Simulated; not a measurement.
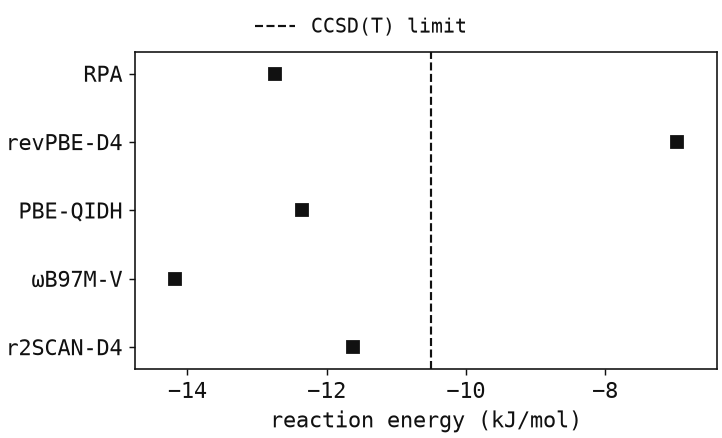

Electronic reaction energy of BSiH₄O₂Br (OB(Br)O[SiH3]) + NH₃ (N) → BSiNH₆O₂ (NB(O)O[SiH3]) + HBr (Br) (SMILES in brackets) at several levels (functionals in def2-TZVPP unless a basis is named), isolated molecules at PBE0-D4 triple-zeta geometries, minima by their frequencies, no zero-point or thermal terms. The line is frozen-core CCSD(T) at the basis limit (MP2 extrapolated from triple and quadruple zeta, plus CCSD(T) less MP2 in a smaller set). RPA and PBE-QIDH hold a correlation term that converges slowly with the basis, so part of the distance to the limit is basis error. No dispersion term is added to PBE-QIDH.

> What range do the values span, the line included?

From −14.2 kJ/mol (ωB97M-V) to −7.0 kJ/mol (revPBE-D4).

> Which level comes closest to the line (CCSD(T) limit), and which misses most?

Closest r2SCAN-D4 (−11.6 kJ/mol), against −10.5 kJ/mol; farthest ωB97M-V (−14.2 kJ/mol).

Note: no scalar relativity up to krypton; outer-core shells are correlated without core-valence functions, which makes the correlated values less sure; one conformer of each flexible molecule.
